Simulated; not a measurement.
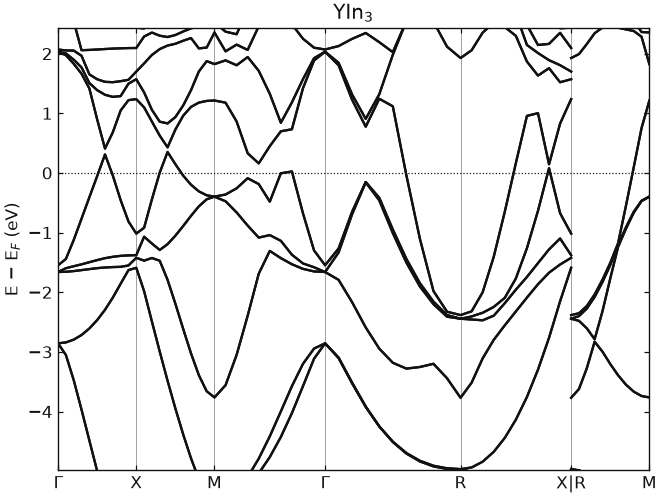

Band structure. Energies are counted from the Fermi level.

Which Bravais lattice do the labels of the path belong to?

Answer. A simple cubic lattice: the path Γ–X–M–Γ–R–X|R–M runs through the special points of its Brillouin zone.

System: YIn3, space group Pm-3m, 4 atoms in the cell, AuCu3 type; a = 4.60 Å, b = 4.60 Å, c = 4.60 Å, α = 90.00°, β = 90.00°, γ = 90.00°.

DFT PBE, spin-orbit coupling, plane waves, PAW, 6×6×6 k mesh, 420 eV cutoff, Gaussian smearing of 0.05 eV.

Metal, semiconductor or insulator?

Answer. A metal: 4 spinor bands cross the Fermi level along this path (the two partners of a degenerate pair count as two).

Which levels at M lie nearest to the Fermi level?

Answer. At M the nearest levels lie 0.40 eV below and 1.21 eV above the Fermi level.

Run time: the PBE single point with spin-orbit coupling behind this (4 atoms in its input) took 26 s of wall time on 8 threads of Arm Neoverse V1, with a peak memory of 1.2 GiB. The host was shared with other jobs. The program was a development build.
